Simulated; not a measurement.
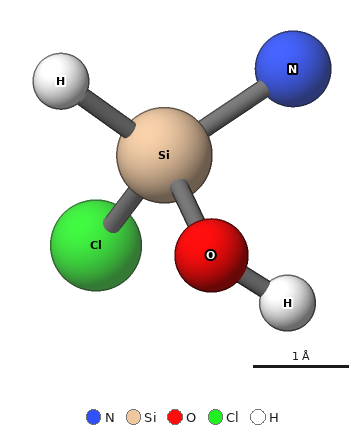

Figure 1. The input geometry (ball-and-stick view, seen at a tilt). Bond lengths as drawn: Cl–Si 2.06 Å, H–O 0.96 Å, H–Si 1.47 Å, N–Si 1.74 Å and O–Si 1.62 Å.

**Geometry relaxation, with input and output: SiNH$_{2}$ClO**

System: SiNH$_{2}$ClO.
Method: B3LYP/def2-SVP, RKS.

### The input
```yaml
basis:
  gaussian: {orbitals: def2-SVP}
crystal:
  periodic: [false, false, false]
  atoms:
    - symbol: N
      position_ang: [-0.309900, 1.111500, -0.879100]
    - symbol: Si
      position_ang: [-0.073900, -0.114300, 0.330400]
    - symbol: O
      position_ang: [1.465600, -0.630300, 0.304800]
    - symbol: Cl
      position_ang: [-1.390000, -1.593900, -0.221000]
    - symbol: H
      position_ang: [-0.348600, 0.280200, 1.724700]
    - symbol: H
      position_ang: [1.869600, -0.798400, -0.549200]
hamiltonian: {xc: {name: B3LYP}}
relax: {}
```

Run on 1 thread of Intel Xeon (Granite Rapids), 32 GiB of memory available, shared host.

Command:
```bash
dft run run.yaml --threads 1 --pin off --max-ram 3480MiB --events-out events.jsonl --progress --plain --runs-dir runs
```

### The program's output
```
The last accepted step is kept in runs//last_step.txt (removed where the run ends without a failure and the disk answers)
Functional definition: B3LYP
  name "B3LYP"
  parameter a0 = 0.2
  parameter ax = 0.72
  parameter ac = 0.81
  exchange = (1 - a0 - ax)*slater_x + ax*b88_x + a0*exact_x
  correlation = (1 - ac)*vwn_rpa_c + ac*lyp_c
751 factors; integrals over basis functions are off by at most 3.0e-4 eV
mean field evaluation 1: about -23950.8152 eV, gradient 6.2e1 eV
mean field evaluation 2: about -23930.7724 eV, gradient 1.1e2 eV
mean field evaluation 4: about -23958.6888 eV, gradient 1.2e1 eV
mean field evaluation 8: about -23959.0417 eV, gradient 4.4e-1 eV
mean field evaluation 16: about -23959.0447 eV, gradient 1.4e-2 eV
mean field evaluation 32: about -23958.9563 eV, gradient 1.0e0 eV
mean field -23959.04469954 eV, -880.4786526842 hartree, gradient 9.7e-6 eV, S^2 0.000000; 2 other end points of the search recorded, 0 dependent functions left out
the calculation of the forces begins
reference -23959.04490443 eV, -880.4786602139 hartree; 24, 24 occupied and 50, 50 virtual orbitals, 751 factors
relax step   1: F+E_penalty+E_count = -23959.04469954 eV  Δ(F+E_penalty+E_count) = +0.000e0 eV  max|allowed force component| = 9.412e-1 eV/Å  Δτ_max = 0.0000 Å  (62 SCF iters, accepted)
these checks for a lower state are left out or cut short: starts, cluster_reference, orbital_swaps, neighbouring_geometries, increment
751 factors; integrals over basis functions are off by at most 3.2e-4 eV
mean field -23959.25673463 eV, -880.4864448302 hartree, gradient 2.7e-5 eV, S^2 0.000000; 0 other end points of the search recorded, 0 dependent functions left out
the calculation of the forces begins
reference -23959.25693838 eV, -880.4864523180 hartree; 24, 24 occupied and 50, 50 virtual orbitals, 751 factors
relax step   2: F+E_penalty+E_count = -23959.25673463 eV  Δ(F+E_penalty+E_count) = -2.120e-1 eV  max|allowed force component| = 8.796e-1 eV/Å  Δτ_max = 0.1735 Å  (45 SCF iters, accepted)
these checks for a lower state are left out or cut short: starts, cluster_reference, orbital_swaps, neighbouring_geometries, increment
751 factors; integrals over basis functions are off by at most 3.1e-4 eV
mean field -23959.46475772 eV, -880.4940895377 hartree, gradient 2.4e-5 eV, S^2 0.000000; 0 other end points of the search recorded, 0 dependent functions left out
the calculation of the forces begins
reference -23959.46496022 eV, -880.4940969793 hartree; 24, 24 occupied and 50, 50 virtual orbitals, 751 factors
relax step   3: F+E_penalty+E_count = -23959.46475772 eV  Δ(F+E_penalty+E_count) = -2.080e-1 eV  max|allowed force component| = 1.434e0 eV/Å  Δτ_max = 0.1954 Å  (42 SCF iters, accepted)
these checks for a lower state are left out or cut short: starts, cluster_reference, orbital_swaps, neighbouring_geometries, increment
751 factors; integrals over basis functions are off by at most 2.8e-4 eV
mean field -23959.65477839 eV, -880.5010726685 hartree, gradient 6.1e-5 eV, S^2 0.000000; 0 other end points of the search recorded, 0 dependent functions left out
the calculation of the forces begins
reference -23959.65498014 eV, -880.5010800826 hartree; 24, 24 occupied and 50, 50 virtual orbitals, 751 factors
relax step   4: F+E_penalty+E_count = -23959.65477839 eV  Δ(F+E_penalty+E_count) = -1.900e-1 eV  max|allowed force component| = 1.926e0 eV/Å  Δτ_max = 0.1954 Å  (36 SCF iters, accepted)
these checks for a lower state are left out or cut short: starts, cluster_reference, orbital_swaps, neighbouring_geometries, increment
751 factors; integrals over basis functions are off by at most 4.0e-4 eV
mean field evaluation 64: about -23959.7248 eV, gradient 1.9e-5 eV
mean field -23959.72479463 eV, -880.5036457181 hartree, gradient 1.9e-5 eV, S^2 0.000000; 0 other end points of the search recorded, 0 dependent functions left out
the calculation of the forces begins
reference -23959.72499800 eV, -880.5036531915 hartree; 24, 24 occupied and 50, 50 virtual orbitals, 751 factors
relax step   5: F+E_penalty+E_count = -23959.72479463 eV  Δ(F+E_penalty+E_count) = -7.002e-2 eV  max|allowed force component| = 1.864e0 eV/Å  Δτ_max = 0.1005 Å  (32 SCF iters, accepted)
these checks for a lower state are left out or cut short: starts, cluster_reference, orbital_swaps, neighbouring_geometries, increment
751 factors; integrals over basis functions are off by at most 3.9e-4 eV
mean field -23959.78816241 eV, -880.5059744407 hartree, gradient 7.4e-5 eV, S^2 0.000000; 0 other end points of the search recorded, 0 dependent functions left out
the calculation of the forces begins
reference -23959.78836620 eV, -880.5059819300 hartree; 24, 24 occupied and 50, 50 virtual orbitals, 751 factors
relax step   6: F+E_penalty+E_count = -23959.78816241 eV  Δ(F+E_penalty+E_count) = -6.337e-2 eV  max|allowed force component| = 1.113e0 eV/Å  Δτ_max = 0.0251 Å  (29 SCF iters, accepted)
these checks for a lower state are left out or cut short: starts, cluster_reference, orbital_swaps, neighbouring_geometries, increment
751 factors; integrals over basis functions are off by at most 4.1e-4 eV
mean field -23959.82079363 eV, -880.5071736161 hartree, gradient 1.7e-5 eV, S^2 0.000000; 0 other end points of the search recorded, 0 dependent functions left out
the calculation of the forces begins
reference -23959.82099803 eV, -880.5071811276 hartree; 24, 24 occupied and 50, 50 virtual orbitals, 751 factors
relax step   7: F+E_penalty+E_count = -23959.82079363 eV  Δ(F+E_penalty+E_count) = -3.263e-2 eV  max|allowed force component| = 3.236e-1 eV/Å  Δτ_max = 0.0404 Å  (33 SCF iters, accepted)
these checks for a lower state are left out or cut short: starts, cluster_reference, orbital_swaps, neighbouring_geometries, increment
751 factors; integrals over basis functions are off by at most 3.7e-4 eV
mean field -23959.82340341 eV, -880.5072695236 hartree, gradient 6.4e-5 eV, S^2 0.000000; 0 other end points of the search recorded, 0 dependent functions left out
the calculation of the forces begins
reference -23959.82360777 eV, -880.5072770339 hartree; 24, 24 occupied and 50, 50 virtual orbitals, 751 factors
relax step   8: F+E_penalty+E_count = -23959.82340341 eV  Δ(F+E_penalty+E_count) = -2.610e-3 eV  max|allowed force component| = 9.946e-2 eV/Å  Δτ_max = 0.0137 Å  (30 SCF iters, accepted)
these checks for a lower state are left out or cut short: starts, cluster_reference, orbital_swaps, neighbouring_geometries, increment
751 factors; integrals over basis functions are off by at most 3.8e-4 eV
mean field -23959.82410651 eV, -880.5072953621 hartree, gradient 1.4e-5 eV, S^2 0.000000; 0 other end points of the search recorded, 0 dependent functions left out
the calculation of the forces begins
reference -23959.82431080 eV, -880.5073028696 hartree; 24, 24 occupied and 50, 50 virtual orbitals, 751 factors
relax step   9: F+E_penalty+E_count = -23959.82410651 eV  Δ(F+E_penalty+E_count) = -7.031e-4 eV  max|allowed force component| = 2.104e-2 eV/Å  Δτ_max = 0.0067 Å  (28 SCF iters, accepted)
these checks for a lower state are left out or cut short: starts, cluster_reference, orbital_swaps, neighbouring_geometries, increment
751 factors; integrals over basis functions are off by at most 3.8e-4 eV
mean field -23959.82419539 eV, -880.5072986284 hartree, gradient 8.4e-6 eV, S^2 0.000000; 0 other end points of the search recorded, 0 dependent functions left out
the calculation of the forces begins
reference -23959.82439975 eV, -880.5073061387 hartree; 24, 24 occupied and 50, 50 virtual orbitals, 751 factors
relax step  10: F+E_penalty+E_count = -23959.82419539 eV  Δ(F+E_penalty+E_count) = -8.888e-5 eV  max|allowed force component| = 3.472e-2 eV/Å  Δτ_max = 0.0130 Å  (28 SCF iters, accepted)
these checks for a lower state are left out or cut short: starts, cluster_reference, orbital_swaps, neighbouring_geometries, increment
751 factors; integrals over basis functions are off by at most 3.8e-4 eV
mean field evaluation 96: about -23959.8238 eV, gradient 3.5e-1 eV
mean field -23959.82425914 eV, -880.5073009712 hartree, gradient 7.4e-6 eV, S^2 0.000000; 0 other end points of the search recorded, 0 dependent functions left out
the calculation of the forces begins
reference -23959.82446344 eV, -880.5073084790 hartree; 24, 24 occupied and 50, 50 virtual orbitals, 751 factors
relax step  11: F+E_penalty+E_count = -23959.82425914 eV  Δ(F+E_penalty+E_count) = -6.375e-5 eV  max|allowed force component| = 9.348e-3 eV/Å  Δτ_max = 0.0049 Å  (28 SCF iters, accepted)
```

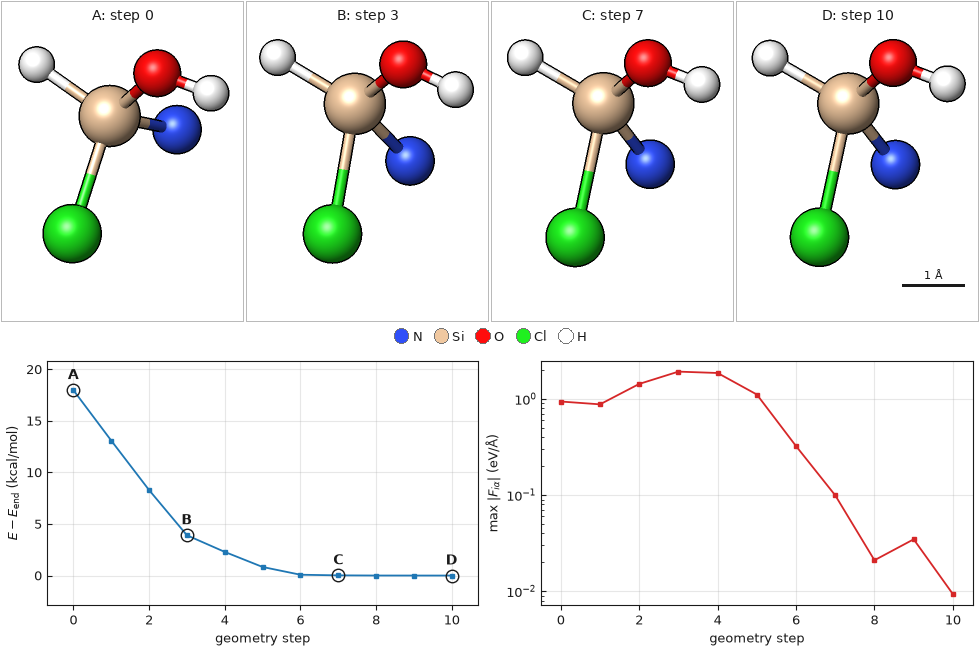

Figure 2. Frames of the relaxation (ball-and-stick view, seen at a tilt) above the curves, on which the letters mark them (the first geometry is step 0 here and step 1 in the log).

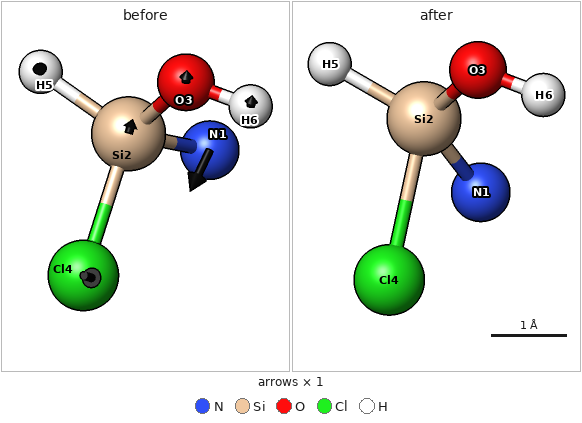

Figure 3. Before (left) and after (right) the relaxation, at one scale (ball-and-stick view, seen at a tilt). The black arrows give the displacements, at true length. After 10 geometry steps the energy has fallen by 18.0 kcal/mol. The largest force component goes from 0.94 to 0.0093 eV/Å. The largest move after the best rigid fit is that of N1, 0.66 Å. Largest moves by element: N 0.66 Å, Cl 0.55 Å, Si 0.21 Å, H 0.20 Å, O 0.18 Å. Distances before and after: Si2–Cl4 2.056 → 2.226 Å, N1–Si2 1.738 → 1.685 Å, Si2–O3 1.624 → 1.645 Å, O3–H6 0.960 → 0.968 Å. Among the angles that change: N1–Si2–Cl4 103.5° → 60.0°, N1–Si2–O3 110.0° → 124.7°, N1–Si2–H5 116.4° → 130.0°. (Atoms are counted from 1 in the order of the input.)

```
751 factors; integrals over basis functions are off by at most 3.8e-4 eV
mean field -23959.82425914 eV, -880.5073009712 hartree, gradient 7.4e-6 eV, S^2 0.000000; 1 other end points of the search recorded, 0 dependent functions left out
the calculation of the forces begins
reference -23959.82446344 eV, -880.5073084790 hartree; 24, 24 occupied and 50, 50 virtual orbitals, 751 factors
Total energy: -23959.82446344 eV, -880.5073084790 hartree
Atom 0 at    -0.700869     0.595786    -0.964031 Å, force    -0.001629    -0.000463     0.001329 eV/Å
Atom 1 at     0.088659     0.001581     0.401117 Å, force     0.009348    -0.005281    -0.003872 eV/Å
Atom 2 at     1.615879    -0.609559     0.407904 Å, force    -0.004261     0.006250     0.001956 eV/Å
Atom 3 at    -1.586870    -1.150134    -0.505515 Å, force    -0.003264    -0.000667    -0.004612 eV/Å
Atom 4 at    -0.217888     0.191556     1.830294 Å, force    -0.000127     0.002651     0.006561 eV/Å
Atom 5 at     2.013889    -0.774430    -0.459169 Å, force    -0.000067    -0.002489    -0.001362 eV/Å
Dipole moment:     0.395939    -0.188664     0.227243 e Å
```

### Trajectory as extended XYZ (Å, eV, eV/Å), 11 frames, from step=1 to step=11
```
6
Properties=species:S:1:pos:R:3:forces:R:3 step=1 energy=-23959.04470
N    -0.3099    1.1115   -0.8791   -0.4030  -0.0213  -0.5552
Si   -0.0739   -0.1143    0.3304   -0.2868   0.3683   0.7290
O     1.4656   -0.6303    0.3048    0.9412  -0.1619   0.4295
Cl   -1.3900   -1.5939   -0.2210   -0.4434   0.0298  -0.3725
H    -0.3486    0.2802    1.7247    0.0379  -0.1294   0.0941
H     1.8696   -0.7984   -0.5492    0.1541  -0.0856  -0.3249
6
Properties=species:S:1:pos:R:3:forces:R:3 step=2 energy=-23959.25673
N    -0.4166    0.9890   -0.9402   -0.3874  -0.7111   0.3404
Si   -0.0379   -0.1089    0.3828    0.0418   0.8796  -0.4177
O     1.5273   -0.5896    0.3283    0.4155  -0.3367   0.2884
Cl   -1.4475   -1.4808   -0.3117   -0.0658   0.2639  -0.2122
H    -0.3129    0.2583    1.7866    0.0448  -0.1498  -0.0089
H     1.9003   -0.8132   -0.5354   -0.0490   0.0540   0.0100
6
Properties=species:S:1:pos:R:3:forces:R:3 step=3 energy=-23959.46476
N    -0.5558    0.8610   -0.9895    0.0598  -1.3113   1.3736
Si    0.0127   -0.0715    0.4216   -0.0157   1.2294  -1.4341
O     1.5753   -0.5938    0.3575    0.0034  -0.2375   0.1707
Cl   -1.4576   -1.3475   -0.3943   -0.0313   0.2909  -0.2525
H    -0.2859    0.2335    1.8332    0.0874  -0.0896  -0.0146
H     1.9242   -0.8270   -0.5178   -0.1035   0.1179   0.1570
6
Properties=species:S:1:pos:R:3:forces:R:3 step=4 energy=-23959.65478
N    -0.6823    0.7125   -1.0003    0.7295  -1.0872   1.8590
Si    0.0626   -0.0275    0.4450   -0.3893   1.2023  -1.9258
O     1.6054   -0.6114    0.3869   -0.1474  -0.0879   0.1291
Cl   -1.4634   -1.2169   -0.4851   -0.2218  -0.0492  -0.1872
H    -0.2505    0.2229    1.8623    0.0744  -0.0702   0.0119
H     1.9409   -0.8248   -0.4982   -0.0454   0.0922   0.1130
6
Properties=species:S:1:pos:R:3:forces:R:3 step=5 energy=-23959.72479
N    -0.7372    0.6288   -0.9912    1.0434  -0.5278   1.6754
Si    0.0961    0.0155    0.4423   -0.8394   0.6045  -1.8636
O     1.6176   -0.6212    0.4072   -0.1681   0.0541   0.0686
Cl   -1.5100   -1.1684   -0.5396   -0.0782  -0.1493   0.0951
H    -0.2180    0.2121    1.8692    0.0307  -0.0180  -0.0087
H     1.9642   -0.8120   -0.4774    0.0116   0.0366   0.0331
6
Properties=species:S:1:pos:R:3:forces:R:3 step=6 energy=-23959.78816
N    -0.7287    0.6203   -0.9782    0.6724  -0.3544   1.0594
Si    0.0950    0.0187    0.4232   -0.6048   0.3011  -1.1133
O     1.6111   -0.6257    0.4099   -0.0770   0.0758   0.0084
Cl   -1.5330   -1.1681   -0.5294   -0.0225  -0.0373   0.0573
H    -0.2129    0.2061    1.8537    0.0118   0.0133  -0.0248
H     1.9814   -0.7965   -0.4686    0.0202   0.0016   0.0130
6
Properties=species:S:1:pos:R:3:forces:R:3 step=7 energy=-23959.82079
N    -0.7110    0.5970   -0.9502   -0.0684   0.1661  -0.2517
Si    0.0838   -0.0016    0.3987    0.2079   0.0158   0.3236
O     1.6102   -0.6152    0.4100    0.0094  -0.0018  -0.0673
Cl   -1.5684   -1.1531   -0.5194   -0.1288  -0.1442  -0.0108
H    -0.2085    0.2055    1.8303   -0.0235  -0.0270  -0.0213
H     2.0068   -0.7779   -0.4588    0.0034  -0.0090   0.0274
6
Properties=species:S:1:pos:R:3:forces:R:3 step=8 energy=-23959.82340
N    -0.7061    0.6074   -0.9568   -0.0399  -0.0442  -0.0347
Si    0.0893    0.0077    0.4016   -0.0236  -0.0795   0.0480
O     1.6134   -0.6129    0.4084   -0.0152   0.0250  -0.0270
Cl   -1.5743   -1.1642   -0.5139    0.0670   0.0995   0.0100
H    -0.2153    0.1995    1.8319    0.0055   0.0015  -0.0082
H     2.0058   -0.7827   -0.4606    0.0063  -0.0022   0.0119
6
Properties=species:S:1:pos:R:3:forces:R:3 step=9 energy=-23959.82411
N    -0.7072    0.6028   -0.9584    0.0155  -0.0088   0.0029
Si    0.0884    0.0041    0.4021   -0.0028  -0.0002   0.0097
O     1.6143   -0.6114    0.4086   -0.0154   0.0109  -0.0210
Cl   -1.5740   -1.1575   -0.5134   -0.0047   0.0031   0.0035
H    -0.2152    0.1984    1.8320   -0.0001  -0.0043  -0.0032
H     2.0067   -0.7815   -0.4603    0.0074  -0.0007   0.0082
6
Properties=species:S:1:pos:R:3:forces:R:3 step=10 energy=-23959.82420
N    -0.7039    0.5975   -0.9628    0.0031  -0.0020   0.0131
Si    0.0874    0.0025    0.4014   -0.0074   0.0083  -0.0274
O     1.6144   -0.6068    0.4067    0.0134  -0.0084   0.0347
Cl   -1.5849   -1.1518   -0.5090   -0.0020  -0.0012   0.0032
H    -0.2148    0.1924    1.8316   -0.0087   0.0018   0.0036
H     2.0146   -0.7789   -0.4573    0.0016   0.0016  -0.0272
6
Properties=species:S:1:pos:R:3:forces:R:3 step=11 energy=-23959.82426
N    -0.7009    0.5958   -0.9640   -0.0016  -0.0005   0.0013
Si    0.0887    0.0016    0.4011    0.0093  -0.0053  -0.0039
O     1.6159   -0.6096    0.4079   -0.0043   0.0063   0.0020
Cl   -1.5869   -1.1501   -0.5055   -0.0033  -0.0007  -0.0046
H    -0.2179    0.1916    1.8303   -0.0001   0.0027   0.0066
H     2.0139   -0.7744   -0.4592   -0.0001  -0.0025  -0.0014
```

### Key numbers

```csv
quantity,value
outcome,converged
total energy,−880.507308 hartree
basis functions,74
largest force,0.011 eV/Å
SCF solution under orbital rotations,stable
dipole moment,2.37 D
wall time,18 s
peak memory,0.18 GiB
```
